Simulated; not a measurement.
# AlGaHO (sextet): inputs that go wrong

2 inputs are run for AlGaHO (sextet) as typed; the log has to tell whether the result can be used and what must change.

Program: an electronic-structure code, Gaussian basis. Level of theory: the settings change from run to run. These are calculated values, not measurements.

28 further runs of the same task are left out: 1 for a known fault of the program, 11 that didn't finish, 16 set aside as unsound or not needed.

## (1) What is computed

The geometry is a PBE0/def2-TZVP stationary point (not a proven minimum) of the parent state, kept for this charge and spin. No spin-orbit coupling is included. The filled d shell of Ga may be among the frozen orbitals whatever the setting's name suggests; the logs give the count.

4 atoms, charge 0, spin multiplicity 6.

Atoms are counted from 1 here; the program's logs count them from 0.

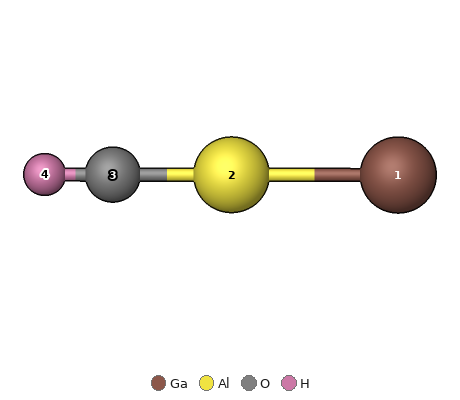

The structure; gallium brown, aluminium yellow, oxygen grey, hydrogen pink; atoms are numbered from 1 in the order of the file.

## (2) Try 1

Input file in.yaml:

```yaml
crystal:
  periodic: [false, false, false]
  atoms:
    - {symbol: Ga, position_ang: [0.000000, 0.000000, -2.794000]}
    - {symbol: Al, position_ang: [0.000000, 0.000000, -0.481200]}
    - {symbol: O, position_ang: [0.000000, 0.000000, 1.164800]}
    - {symbol: H, position_ang: [0.000000, 0.000000, 2.110400]}
basis:
  gaussian: {orbitals: cc-pVDZ}
correlation: {method: fic_mrcisd_q, electrons: valence, active_space: {window: {electrons: 7, orbitals: 7}}}
accuracy: high
scf: {lower_state_search: full}
magnetization: {spin_polarized: true, initial_magnetization: 5}
```

Command:

```sh
$ dft run in.yaml --threads 1 --pin off --events-out ev --progress --plain --max-ram 2393MiB
```

What it wrote:

```text
Error: invalid value for `correlation.active_space`: it starts from restricted Hartree–Fock orbitals; set hamiltonian.xc: hf without magnetization.spin_polarized
```

Run time: 0.03 s. Hardware: 1 thread of Arm Neoverse V2, shared host.

What is wrong: The run was refused. An active space is asked on unrestricted orbitals. Cure: drop spin_polarized: true.

## (3) Try 2

Input file in.yaml:

```yaml
crystal:
  periodic: [false, false, false]
  atoms:
    - {symbol: Ga, position_ang: [0.000000, 0.000000, -2.794000]}
    - {symbol: Al, position_ang: [0.000000, 0.000000, -0.481200]}
    - {symbol: O, position_ang: [0.000000, 0.000000, 1.164800]}
    - {symbol: H, position_ang: [0.000000, 0.000000, 2.110400]}
basis:
  gaussian: {orbitals: STO-3G}
correlation: {method: fic_mrcisd_q, electrons: outside_noble_gas, active_space: {window: {electrons: 7, orbitals: 7}}}
accuracy: high
magnetization: {spin_polarized: true, initial_magnetization: 5}
```

The command is unchanged.

What it wrote:

```text
Error: invalid value for `correlation.active_space`: it starts from restricted Hartree–Fock orbitals; set hamiltonian.xc: hf without magnetization.spin_polarized
```

Run time: 0.03 s. Hardware: 1 thread of Arm Neoverse V2, shared host.

What is wrong: The run was refused. An active space is asked on unrestricted orbitals. To mend it, drop spin_polarized: true.

## (4) How the runs ended

```csv
try,level,ended,cause,time
1,"MRCISD+Q(7,7)/cc-pVDZ",refused,an active space is asked on unrestricted orbitals,0.03 s
2,"MRCISD+Q(7,7)/STO-3G",refused,an active space is asked on unrestricted orbitals,0.03 s
```

2 refused.
